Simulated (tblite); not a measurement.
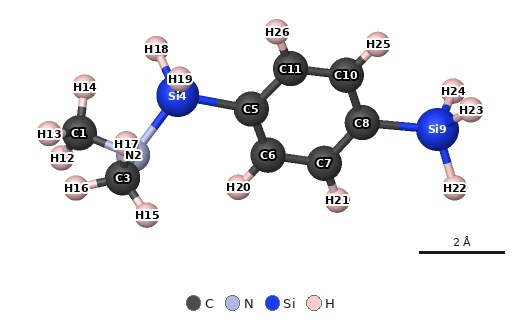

Figure 1. The starting structure (ball-and-stick view, seen at a tilt; atoms are numbered from 1 in the order of the input).

# Geometry relaxation of C8H15NSi2

C8H15NSi2, SMILES CN(C)[SiH2]c1ccc([SiH3])cc1, computed with GFN2-xTB geometry optimisation, gas phase (tblite 0.8.0).

## Input file
```
{"job": {"kind": "relax", "xc": "GFN2-xTB", "basis": "xTB"}, "charge": 0, "multiplicity": 1}
C     -3.661300     0.215800    -1.197200
N     -2.503800    -0.543000    -0.750400
C     -3.037200    -1.642200     0.063700
Si    -1.618000     0.532800     0.349500
C      0.206400     0.372600     0.218000
C      0.835800    -0.268200    -0.811000
C      2.224000    -0.350900    -0.877800
C      2.935300     0.245300     0.145700
Si     4.770500     0.185600     0.159200
C      2.318400     0.905400     1.205800
C      0.952000     0.969300     1.230200
H     -3.829000     0.109200    -2.268400
H     -4.564000    -0.167200    -0.649900
H     -3.551700     1.273100    -0.852900
H     -2.480300    -2.559500    -0.029500
H     -4.091800    -1.789100    -0.314800
H     -3.188800    -1.302100     1.112900
H     -1.996200     1.905100     0.108700
H     -1.950800     0.174100     1.773000
H      0.278600    -0.741900    -1.615100
H      2.712200    -0.866800    -1.695100
H      5.308500    -0.936800    -0.603500
H      5.218000    -0.020900     1.576800
H      5.332000     1.479300    -0.233000
H      2.920500     1.361700     1.977500
H      0.439700     1.481700     2.050500
```

The first line tells a small driver script what to run in tblite; the rest is the geometry in Å.

Hardware: 2 CPU threads, shared host.

Run as:
```bash
OMP_NUM_THREADS=2 python <driver script> task.json out
```

## What the program printed
```
step      E/eV     max force
  0    -846.43758    1.717
  1    -846.65537    1.324
  2    -846.79440    0.967
  3    -846.90955    0.897
  4    -847.05611    0.834
  5    -847.17157    0.646
  6    -847.25583    0.564
  7    -847.32427    0.502
  8    -847.37742    0.495
  9    -847.41257    0.391
 10    -847.44636    0.416
 11    -847.47764    0.381
 12    -847.50279    0.328
 13    -847.52003    0.276
 14    -847.53109    0.263
 15    -847.54061    0.229
 16    -847.54860    0.174
 17    -847.55479    0.148
 18    -847.56067    0.154
 19    -847.56632    0.213
 20    -847.57115    0.204
 21    -847.57525    0.155
 22    -847.57902    0.134
 23    -847.58257    0.108
 24    -847.58541    0.105
 25    -847.58754    0.112
 26    -847.58963    0.122
 27    -847.59213    0.151
 28    -847.59539    0.134
 29    -847.59894    0.136
 30    -847.60249    0.150
 31    -847.60763    0.192
 32    -847.61446    0.254
 33    -847.62157    0.208
 34    -847.62719    0.186
 35    -847.63230    0.170
 36    -847.63872    0.187
 37    -847.64617    0.238
 38    -847.65251    0.175
 39    -847.65684    0.130
 40    -847.66069    0.119
 41    -847.66581    0.169
 42    -847.67180    0.180
 43    -847.67677    0.122
 44    -847.67999    0.106
 45    -847.68223    0.126
 46    -847.68412    0.108
 47    -847.68545    0.080
 48    -847.68629    0.077
 49    -847.68699    0.065
 50    -847.68806    0.082
 51    -847.68912    0.063
 52    -847.69002    0.064
 53    -847.69065    0.061
 54    -847.69125    0.080
 55    -847.69206    0.090
 56    -847.69288    0.065
 57    -847.69356    0.051
 58    -847.69416    0.052
 59    -847.69477    0.051
 60    -847.69538    0.054
 61    -847.69594    0.047
 62    -847.69643    0.050
 63    -847.69688    0.059
 64    -847.69727    0.046
 65    -847.69766    0.044
 66    -847.69816    0.049
 67    -847.69891    0.066
 68    -847.69997    0.070
 69    -847.70128    0.075
 70    -847.70278    0.101
 71    -847.70468    0.114
 72    -847.70732    0.125
 73    -847.71088    0.149
 74    -847.71517    0.157
 75    -847.72029    0.157
 76    -847.72663    0.210
 77    -847.71192    0.621
 78    -847.73128    0.472
 79    -847.73640    0.173
 80    -847.74708    0.142
 81    -847.75436    0.290
 82    -847.76158    0.153
 83    -847.77570    0.146
 84    -847.77657    0.325
 85    -847.78257    0.132
 86    -847.78520    0.090
 87    -847.78903    0.106
 88    -847.79103    0.146
 89    -847.79431    0.132
 90    -847.79655    0.130
 91    -847.79834    0.146
 92    -847.80042    0.099
 93    -847.80316    0.093
 94    -847.80533    0.083
 95    -847.80689    0.087
 96    -847.80808    0.075
 97    -847.80943    0.065
 98    -847.81068    0.063
 99    -847.81183    0.064
100    -847.81245    0.093
101    -847.81331    0.055
102    -847.81395    0.054
103    -847.81442    0.032
104    -847.81478    0.038
105    -847.81520    0.038
106    -847.81567    0.050
107    -847.81618    0.051
108    -847.81666    0.046
109    -847.81711    0.040
110    -847.81749    0.033
111    -847.81778    0.031
112    -847.81800    0.028
113    -847.81818    0.029
114    -847.81840    0.029
115    -847.81869    0.045
116    -847.81899    0.046
117    -847.81925    0.034
118    -847.81951    0.030
119    -847.81983    0.032
120    -847.82027    0.053
121    -847.82079    0.057
122    -847.82126    0.040
123    -847.82167    0.036
124    -847.82209    0.040
125    -847.82259    0.059
126    -847.82314    0.066
127    -847.82366    0.047
128    -847.82409    0.045
129    -847.82445    0.046
130    -847.82482    0.044
131    -847.82525    0.044
132    -847.82570    0.034
133    -847.82611    0.046
134    -847.82639    0.048
135    -847.82663    0.035
136    -847.82686    0.028
137    -847.82719    0.033
138    -847.82734    0.030
139    -847.82755    0.026
140    -847.82770    0.026
141    -847.82791    0.027
142    -847.82811    0.029
143    -847.82833    0.031
144    -847.82856    0.031
145    -847.82881    0.038
146    -847.82911    0.048
147    -847.82947    0.046
148    -847.82984    0.036
149    -847.83017    0.031
150    -847.83049    0.027
151    -847.83080    0.034
152    -847.83108    0.033
153    -847.83133    0.032
154    -847.83152    0.031
155    -847.83172    0.028
156    -847.83192    0.026
157    -847.83222    0.026
158    -847.83251    0.035
159    -847.83282    0.037
160    -847.83314    0.034
161    -847.83349    0.040
162    -847.83386    0.043
163    -847.83419    0.037
164    -847.83446    0.027
165    -847.83465    0.029
166    -847.83485    0.030
167    -847.83509    0.031
168    -847.83535    0.033
169    -847.83560    0.032
170    -847.83586    0.033
171    -847.83610    0.030
172    -847.83632    0.033
173    -847.83654    0.034
174    -847.83673    0.029
175    -847.83692    0.024
176    -847.83707    0.028
177    -847.83721    0.026
178    -847.83733    0.023
179    -847.83744    0.021
180    -847.83753    0.021
181    -847.83760    0.018
182    -847.83766    0.015
183    -847.83773    0.016
184    -847.83780    0.018
185    -847.83786    0.016
186    -847.83790    0.016
187    -847.83795    0.015
188    -847.83801    0.018
189    -847.83808    0.019
190    -847.83814    0.016
191    -847.83820    0.014
192    -847.83824    0.014
193    -847.83830    0.018
194    -847.83836    0.017
195    -847.83842    0.016
196    -847.83846    0.016
197    -847.83851    0.022
198    -847.83858    0.026
199    -847.83866    0.024
200    -847.83874    0.016
201    -847.83881    0.016
202    -847.83888    0.017
203    -847.83896    0.020
204    -847.83905    0.017
205    -847.83914    0.017
206    -847.83921    0.018
207    -847.83928    0.021
208    -847.83934    0.019
209    -847.83941    0.016
210    -847.83950    0.021
211    -847.83960    0.023
212    -847.83970    0.028
213    -847.83977    0.020
214    -847.83983    0.019
215    -847.83990    0.019
216    -847.83998    0.027
217    -847.84011    0.037
218    -847.84027    0.034
219    -847.84043    0.027
220    -847.84059    0.026
221    -847.84073    0.026
222    -847.84088    0.032
223    -847.84104    0.028
224    -847.84120    0.024
225    -847.84132    0.022
226    -847.84140    0.016
227    -847.84147    0.018
228    -847.84153    0.014
229    -847.84158    0.012
230    -847.84161    0.010
```

## Trajectory as extended XYZ (Å, eV, eV/Å), 4 of the 231 frames kept, from step=0 to step=230
```
26
Properties=species:S:1:pos:R:3:forces:R:3 step=0 energy=-846.43758
C    -3.6613    0.2158   -1.1972   -0.8720   0.7720   0.6500
N    -2.5038   -0.5430   -0.7504   -0.2440   0.5830   1.4890
C    -3.0372   -1.6422    0.0637   -1.6290   0.1670  -0.2260
Si   -1.6180    0.5328    0.3495   -0.0770  -0.7600   0.3410
C     0.2064    0.3726    0.2180    0.0360   0.2250   0.4100
C     0.8358   -0.2682   -0.8110    0.6800  -0.7200  -1.1490
C     2.2240   -0.3509   -0.8778   -0.7970   0.2710   0.4330
C     2.9353    0.2453    0.1457    0.3600  -0.0710  -0.0490
Si    4.7705    0.1856    0.1592    1.5080  -0.1020   0.8150
C     2.3184    0.9054    1.2058   -0.1760  -0.0870  -0.3130
C     0.9520    0.9693    1.2302   -0.2800   0.2610   0.4420
H    -3.8290    0.1092   -2.2684    0.1070   0.1800   0.0450
H    -4.5640   -0.1672   -0.6499    0.4180   0.7170  -0.7370
H    -3.5517    1.2731   -0.8529   -0.5840  -0.6840  -1.1590
H    -2.4803   -2.5595   -0.0295    0.2850  -0.0540   0.1470
H    -4.0918   -1.7891   -0.3148    1.1670  -0.7860   0.3540
H    -3.1888   -1.3021    1.1129    0.2460  -0.8520  -0.4400
H    -1.9962    1.9051    0.1087    0.0380   0.5250   0.0450
H    -1.9508    0.1741    1.7730    0.0590   0.3450  -0.3580
H     0.2786   -0.7419   -1.6151   -0.2040   0.1440   0.2380
H     2.7122   -0.8668   -1.6951   -0.0020   0.1040   0.1590
H     5.3085   -0.9368   -0.6035   -0.0310   0.0330  -0.1650
H     5.2180   -0.0209    1.5768   -0.1450   0.0390  -0.4310
H     5.3320    1.4793   -0.2330    0.0170  -0.0010  -0.1700
H     2.9205    1.3617    1.9775   -0.0140  -0.0330  -0.0080
H     0.4397    1.4817    2.0505    0.1320  -0.2170  -0.3610
26
Properties=species:S:1:pos:R:3:forces:R:3 step=77 energy=-847.71192
C    -3.7093    0.1595   -1.2614   -0.0280  -0.0090  -0.0880
N    -2.6128   -0.2258   -0.4200    0.1490  -0.0390  -0.0150
C    -2.6333   -1.6280   -0.0812   -0.2560   0.1810   0.1150
Si   -1.7865    0.8546    0.6219    0.2850   0.0440   0.1490
C     0.0701    0.5203    0.4874   -0.0570   0.0370  -0.1070
C     0.6027   -0.1790   -0.5969   -0.0270  -0.0680   0.1400
C     1.9651   -0.3876   -0.7132   -0.0380   0.1110   0.0180
C     2.8483    0.1451    0.2242    0.0360  -0.0060   0.0360
Si    4.7133   -0.0026    0.0069    0.2240   0.0150   0.1850
C     2.3140    0.8417    1.3077   -0.0940   0.0600  -0.0410
C     0.9512    1.0294    1.4408   -0.0930  -0.2100  -0.0410
H    -3.6155   -0.3378   -2.2298   -0.1190  -0.1520  -0.0410
H    -4.6663   -0.1003   -0.8067   -0.1930  -0.0570  -0.0340
H    -3.7011    1.2234   -1.4522    0.0810   0.2340   0.1100
H    -1.6412   -2.0033    0.0722    0.6120  -0.0960   0.0450
H    -3.1054   -2.1947   -0.8632   -0.1140  -0.2520  -0.5190
H    -3.1950   -1.8255    0.8260   -0.2560   0.0170   0.3650
H    -2.1167    2.1991    0.1765   -0.0320   0.1810  -0.1270
H    -2.1462    0.7407    2.0431   -0.0720  -0.0420   0.0980
H    -0.0722   -0.5858   -1.3436    0.1000   0.0810   0.0910
H     2.3536   -0.9605   -1.5485   -0.0290   0.0890   0.0660
H     5.0121   -1.0531   -0.9690   -0.0170  -0.0800   0.0800
H     5.3571   -0.2557    1.3193   -0.1570  -0.0070  -0.2920
H     5.2663    1.2444   -0.5383   -0.0590   0.0330   0.0460
H     2.9705    1.2558    2.0604    0.0920  -0.0240  -0.0280
H     0.5560    1.5482    2.3105    0.0630  -0.0400  -0.2070
26
Properties=species:S:1:pos:R:3:forces:R:3 step=153 energy=-847.83133
C    -3.9021    0.0864   -1.0177   -0.0030   0.0030   0.0010
N    -2.6119   -0.2038   -0.4474    0.0000  -0.0130  -0.0070
C    -2.4373   -1.6164   -0.2106    0.0030   0.0060  -0.0040
Si   -1.7782    0.9631    0.5042   -0.0140   0.0000  -0.0180
C     0.0639    0.5822    0.3919    0.0050   0.0180  -0.0030
C     0.6274   -0.0810   -0.6942   -0.0030  -0.0070   0.0050
C     1.9899   -0.2996   -0.7715    0.0000   0.0090  -0.0100
C     2.8510    0.1368    0.2316   -0.0070   0.0140  -0.0100
Si    4.7159   -0.1061    0.1013   -0.0200  -0.0030   0.0060
C     2.2860    0.8028    1.3161    0.0080  -0.0110   0.0140
C     0.9245    1.0222    1.3920    0.0050   0.0080   0.0000
H    -4.0473   -0.5087   -1.9235    0.0010   0.0000  -0.0040
H    -4.7189   -0.1456   -0.3231   -0.0130  -0.0150  -0.0010
H    -3.9620    1.1391   -1.2780    0.0100   0.0150   0.0110
H    -1.4629   -1.8038    0.2324    0.0110   0.0130   0.0140
H    -2.5033   -2.1641   -1.1555   -0.0150  -0.0040  -0.0190
H    -3.2098   -2.0086    0.4621    0.0080  -0.0170   0.0170
H    -2.1066    2.2572   -0.1032    0.0260  -0.0050  -0.0180
H    -2.1496    1.0049    1.9327   -0.0060   0.0010   0.0140
H    -0.0158   -0.4298   -1.4897   -0.0020   0.0080  -0.0050
H     2.3992   -0.8151   -1.6304   -0.0090  -0.0100   0.0010
H     4.9898   -1.2185   -0.8113    0.0050  -0.0010   0.0050
H     5.2665   -0.3954    1.4277   -0.0060  -0.0060   0.0000
H     5.3288    1.1202   -0.4194    0.0040   0.0020  -0.0040
H     2.9261    1.1521    2.1151    0.0150   0.0120  -0.0010
H     0.5159    1.5520    2.2414   -0.0040  -0.0160   0.0120
26
Properties=species:S:1:pos:R:3:forces:R:3 step=230 energy=-847.84161
C    -3.9593   -0.0426   -0.8925    0.0020  -0.0020   0.0030
N    -2.6031   -0.1974   -0.4330   -0.0030  -0.0020   0.0040
C    -2.2720   -1.5797   -0.1859   -0.0030  -0.0020   0.0010
Si   -1.7929    1.0920    0.3686    0.0090  -0.0010  -0.0040
C     0.0487    0.6984    0.3153   -0.0030   0.0030  -0.0080
C     0.6370    0.1458   -0.8191   -0.0010   0.0000  -0.0010
C     1.9891   -0.1331   -0.8614   -0.0060  -0.0020  -0.0030
C     2.8157    0.1343    0.2269    0.0000   0.0000   0.0000
Si    4.6622   -0.2356    0.1644    0.0020   0.0010   0.0020
C     2.2293    0.7015    1.3549   -0.0030   0.0010   0.0000
C     0.8760    0.9780    1.3970   -0.0030  -0.0060  -0.0010
H    -4.1148   -0.6366   -1.7980    0.0030   0.0070  -0.0010
H    -4.6856   -0.3757   -0.1406   -0.0010   0.0050   0.0030
H    -4.1526    1.0021   -1.1186    0.0010  -0.0010  -0.0020
H    -1.2369   -1.6616    0.1362   -0.0010   0.0040  -0.0010
H    -2.4032   -2.1606   -1.1040    0.0030  -0.0040  -0.0040
H    -2.9146   -2.0205    0.5865    0.0010   0.0050   0.0030
H    -2.1104    2.2916   -0.4149   -0.0030  -0.0070  -0.0030
H    -2.1725    1.3193    1.7776   -0.0050   0.0010   0.0010
H     0.0188   -0.0732   -1.6787   -0.0030   0.0000   0.0050
H     2.4151   -0.5704   -1.7547    0.0040   0.0010   0.0010
H     4.8927   -1.3782   -0.7229    0.0010  -0.0010  -0.0030
H     5.1354   -0.5518    1.5142    0.0020   0.0040   0.0000
H     5.3826    0.9344   -0.3481    0.0010   0.0010   0.0020
H     2.8456    0.9257    2.2152    0.0050  -0.0010   0.0070
H     0.4488    1.4166    2.2885    0.0010  -0.0040  -0.0030
```

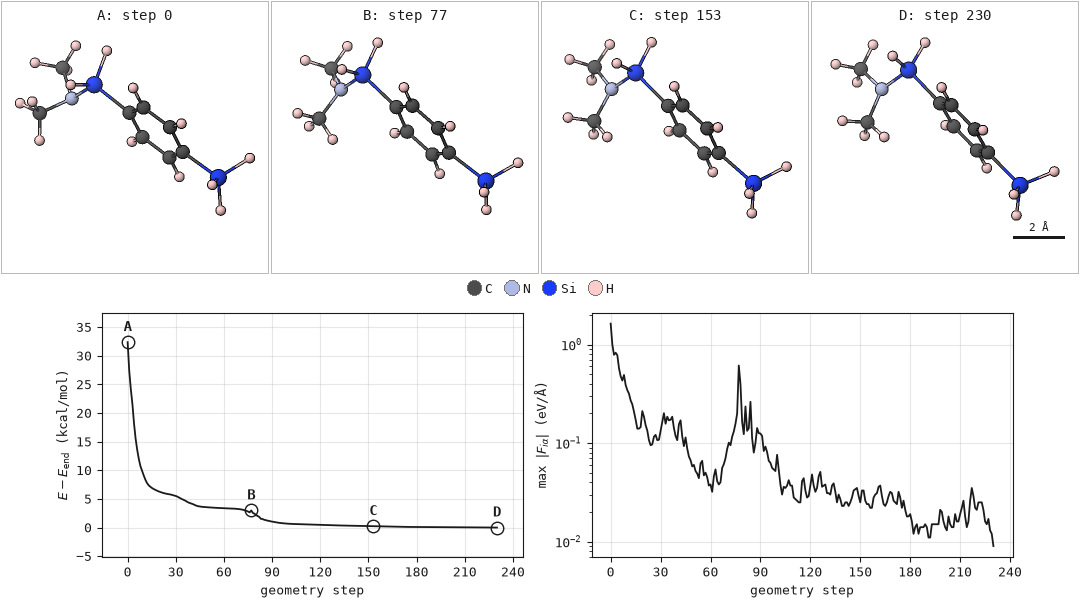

Figure 2. Frames of the relaxation (ball-and-stick view, seen at a tilt) above the curves, on which the letters mark them (steps are counted from 0).

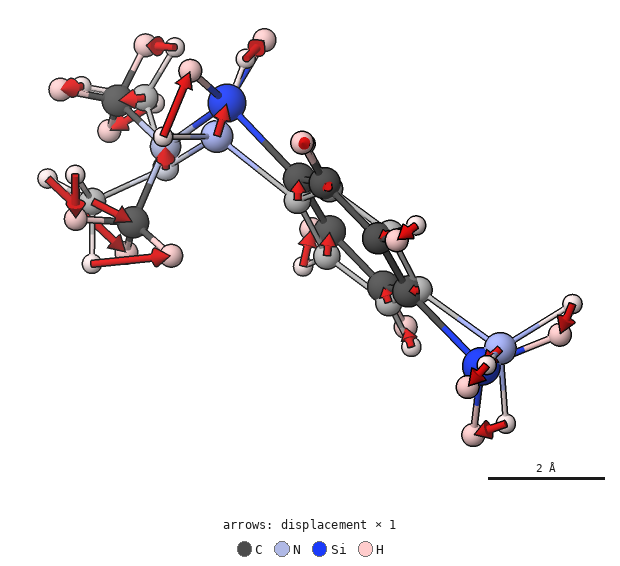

Figure 3. Start (faint) and end (solid) with the displacements as red arrows, at true length (ball-and-stick view, seen at a tilt). The two geometries are laid on each other by the best rigid fit. The largest move after the best rigid fit is that of H16, 1.88 Å. Largest moves by element: H 1.88 Å, C 0.79 Å, Si 0.60 Å, N 0.47 Å. Among the contacts that change: N2–Si4 1.775 → 1.721 Å, C8–Si9 1.836 → 1.884 Å, Si9–H23 1.501 → 1.465 Å, C3–H16 1.130 → 1.094 Å. Among the angles that change: C3–N2–Si4 106.9° → 122.0°, C1–N2–Si4 105.7° → 120.8°, N2–Si4–H19 109.3° → 116.0°. Over 230 geometry steps the energy falls by 32.4 kcal/mol. The largest force component goes from 1.6 to 0.009 eV/Å. (Atoms are counted from 1 in the order of the input.)

## Summary

```json
{"quantity": "outcome", "value": "converged"}
{"quantity": "total energy", "value": "−847.8416 eV"}
{"quantity": "wall time", "value": "3.7 s (CPU time 7.4 s)"}
{"quantity": "peak memory", "value": "0.18 GiB"}
```

Hardware used: 2 threads of Intel Xeon at 2.6 GHz. The machine was shared with other jobs.
